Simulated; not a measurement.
NaLaMnMoO6

Input

```
crystal:
  lattice:
    - [5.55735, 0.0, 0.00053]
    - [0.0, 5.59794, 0.0]
    - [-0.0629, 0.0, 8.02462]
  atoms:
    - { symbol: Na, position: [0.75008, 0.51572, 0.49924] }
    - { symbol: Na, position: [0.24992, 0.01572, 0.50076] }
    - { symbol: La, position: [0.25715, 0.95896, 0.99937] }
    - { symbol: La, position: [0.74285, 0.45896, 0.00063] }
    - { symbol: Mn, position: [0.24767, 0.48762, 0.25607], spin: 4.0 }
    - { symbol: Mn, position: [0.75233, 0.98762, 0.74393], spin: 4.0 }
    - { symbol: Mo, position: [0.75559, 0.99666, 0.2709], spin: 1.0 }
    - { symbol: Mo, position: [0.24441, 0.49666, 0.7291], spin: 1.0 }
    - { symbol: O, position: [0.67335, 0.9783, 0.49061] }
    - { symbol: O, position: [0.03402, 0.81017, 0.27726] }
    - { symbol: O, position: [0.93353, 0.2891, 0.28026] }
    - { symbol: O, position: [0.47817, 0.20966, 0.19922] }
    - { symbol: O, position: [0.54435, 0.73563, 0.20079] }
    - { symbol: O, position: [0.82956, 0.01818, 0.00392] }
    - { symbol: O, position: [0.32665, 0.4783, 0.50939] }
    - { symbol: O, position: [0.96598, 0.31017, 0.72274] }
    - { symbol: O, position: [0.06647, 0.7891, 0.71974] }
    - { symbol: O, position: [0.52183, 0.70966, 0.80078] }
    - { symbol: O, position: [0.45565, 0.23563, 0.79921] }
    - { symbol: O, position: [0.17044, 0.51818, 0.99608] }
hamiltonian:
  xc: pbesol
  pseudopotentials: { kind: paw }
magnetization:
  spin_polarized: true
kpoints:
  mp_grid: { grid: [5, 5, 4] }
  band_path:
    path:
      - [[0.0, 0.0, 0.0], [0.0, 0.0, 0.5], [-0.4973488194, 0.0, 0.5055606753], [-0.5, 0.0, 0.5], [-0.5, 0.5, 0.5], [-0.5026511806, 0.5, 0.4944393247], [-0.5, 0.5, 0.0], [-0.5, 0.0, 0.0], [-0.5026511806, 0.0, 0.4944393247]]
      - [[-0.4973488194, 0.5, 0.5055606753], [0.0, 0.5, 0.5], [0.0, 0.5, 0.0]]
      - [[0.0, 0.0, 0.5], [0.0, 0.5, 0.5]]
    npoints: 10
scf:
  occupations: { method: fermi_dirac, width: 0.05 }
  n_extra_bands: 50
output:
  forces: true
  stress: true
  eigenvalues: true
  fatbands: false
  write_density: true
  write_potential: true
  elf: true
  volumetric_format: npy
```

Below, planes, directions and counts refer to the conventional cell (a = 5.56 Å, b = 5.60 Å, c = 8.02 Å, α = 90.00°, β = 90.44°, γ = 90.00°).

Space group P2₁; a generated structure, not necessarily the stable one; computed pressure about −6 GPa in this cell; the SCF solution may not be the lowest one; the program warned that another magnetic order may lie lower; spin-polarised.

Computed with an electronic-structure code, Kohn-Sham DFT of a periodic cell, PBEsol, built-in PAW.

Core electrons are frozen (PAW), and the valence fields are smoothed inside the atomic spheres.

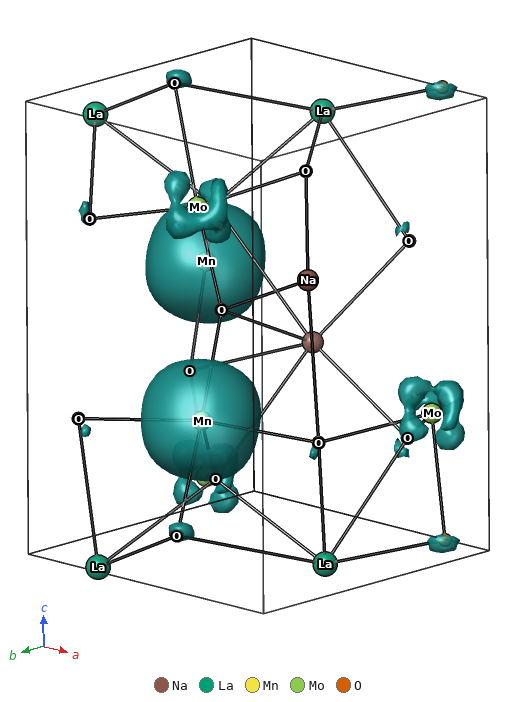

Figure 1. Isosurfaces of the magnetisation density (up minus down) at +0.1 (teal) and −0.1 e/Å³ (pink), seen at an oblique angle. Sticks mark near contacts.

**Which atoms carry the moments, and with what signs?**

The largest spin moments sit on Mn: +3.8 μB (×2) in one cell of 20 atoms, with smaller moments on Mo (up to +0.19 μB) and O (up to +0.06 μB): parallel moments (a ferromagnetic arrangement) in this solution. The cell of the calculation (20 atoms) carries 10.0 μB of net spin moment. Only one sign reaches the isovalue.

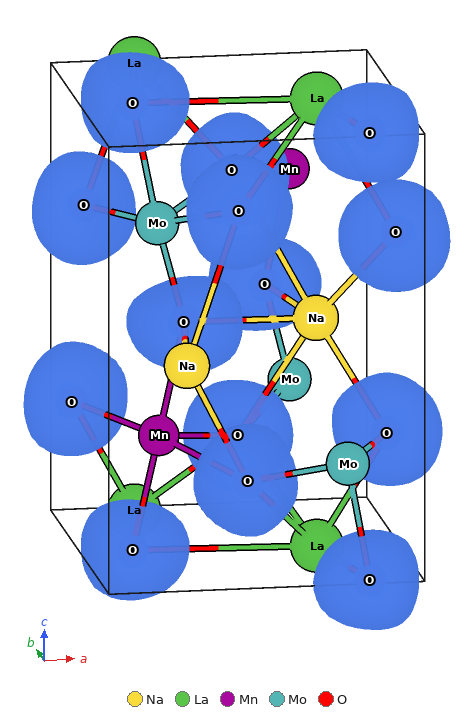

Figure 2. Isosurface of the ELF at 0.6 (blue), seen slightly off an axis. Only the valence region is drawn (cores and ρ < 0.01 e/Å³ removed). Sticks mark near contacts.

**Describe the localisation domains.**

The ELF exceeds this value in twelve regions wrapped around O (the valence shell of each), counted in one cell of 20 atoms. Any copies at cell faces, edges or corners count once. Along the contacts the grid gives the following. Mo–O (1.83 Å): the ELF peaks at about 0.80 in the valence shell of O, 0.5 Å from its nucleus, and drops to about 0.30 between the two atoms (no localised pair shows between them). Mn–O (2.07 Å): the ELF peaks at about 0.80 in the valence shell of O, 0.6 Å from its nucleus, and is about 0.15 at the midpoint: no localised pair shows between them.

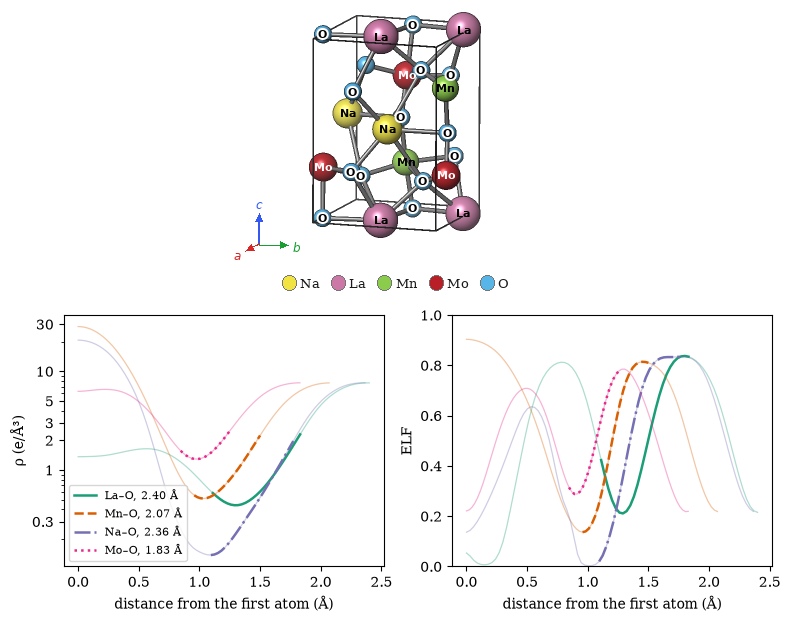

Figure 3. Valence charge density (pseudo) and electron localisation function along straight lines between neighbouring atoms. Thin, pale parts lie inside the atomic spheres. The structure is drawn too.

**What can be read from the curves?**

La–O (2.40 Å): the density is about 0.48 e/Å³ at the midpoint; the ELF is about 0.25 at the midpoint; an ionic contact with no shared pair.
Mn–O (2.07 Å): ρ is about 0.51 e/Å³ halfway; the ELF peaks at about 0.80 in the valence shell of O, 0.6 Å from its nucleus, and is about 0.15 at the midpoint; no localised pair shows between them.
Na–O (2.36 Å): the density is about 0.15 e/Å³ at the midpoint; the ELF is about 0.15 at the midpoint (a largely ionic contact).
Mo–O (1.83 Å): ρ at the midpoint is about 1.3 e/Å³; the ELF peaks at about 0.80 in the valence shell of O, 0.5 Å from its nucleus, and drops to about 0.30 between the two atoms; no shared electron pair shows on this line.

Run time: a run of the PBEsol band structure behind this (20 atoms in its input) took 3.1 min of wall time on 8 threads of Arm Neoverse V2, with a peak memory of 4.3 GiB. The command was `dft run input.yaml --threads 8 --pin off --max-ram 20480MiB --backend cpu --events-out ev --progress --plain --runs-dir out`. The host was shared, and the program was a development build.
